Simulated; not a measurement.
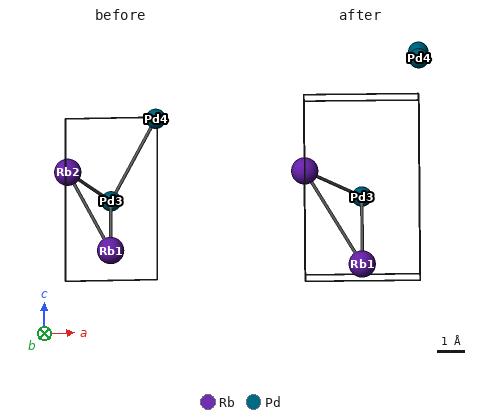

The structure of crystalline RbPd (a generated structure, set up in P1) (coarse preliminary run) before (left) and after (right) a relaxation, at one scale.

The picture is a ball-and-stick view of the cell of the calculation, seen along the b axis.

Theory: DFT PBE, scalar-relativistic, plane waves, PAW. Set-up: plane-wave cutoff 420 eV; k-point mesh 6 × 4 × 4; occupations gaussian; smearing width 0.2 eV; no spin polarisation; cell and atoms relaxed; force threshold 0.025 eV/Å; at most 60 steps.

Q: What changed between the two?

A: The run was cut off at its time limit before the relaxation converged, so the last structure is only a point on the way. The energy falls by 0.846 eV per cell of the calculation in 15 geometry steps. The largest force component goes from 0.47 to 0.055 eV/Å. Pressure: −0.69 GPa at the start and −0.92 GPa at the end. The largest move relative to the cell is that of Pd4, 1.65 Å along +c. Largest moves by element: Pd 1.65 Å, Rb 0.75 Å. The volume changes by +25.9 %, with a 3.444 → 4.318 Å (+25.4 %), b 5.438 → 4.939 Å (−9.2 %), c 6.108 → 6.782 Å (+11.0 %), α 89.8° → 84.7°, β 88.9° → 89.9°, γ 89.3° → 89.7°. Near-neighbour distances that change, for instance: Pd3–Pd4 3.512 → 5.844 Å, Pd3–Pd4 (another image) 3.532 → 5.859 Å, Rb2–Pd4 3.293 → 5.320 Å, Rb2–Pd4 (another image) 5.022 → 3.454 Å. New near contacts form: Rb2–Pd4 (another periodic image) (4.93 → 3.52 Å), Rb2–Pd4 (another periodic image) (5.02 → 3.45 Å). Near contacts open: Rb2–Pd4 (3.29 → 5.32 Å), Rb2–Pd4 (3.40 → 4.65 Å). Among the angles between lasting bonds that change: Rb1–Pd4–Pd3 84.8° → 133.7°, Rb1–Pd4–Pd3 88.2° → 133.9°, Rb1–Pd4–Rb1 57.7° → 76.9°. The space group stays P1 (No. 1). The run took 5.8 min on 1 thread of Arm Neoverse V1, on a shared host, peak memory 0.42 GiB.
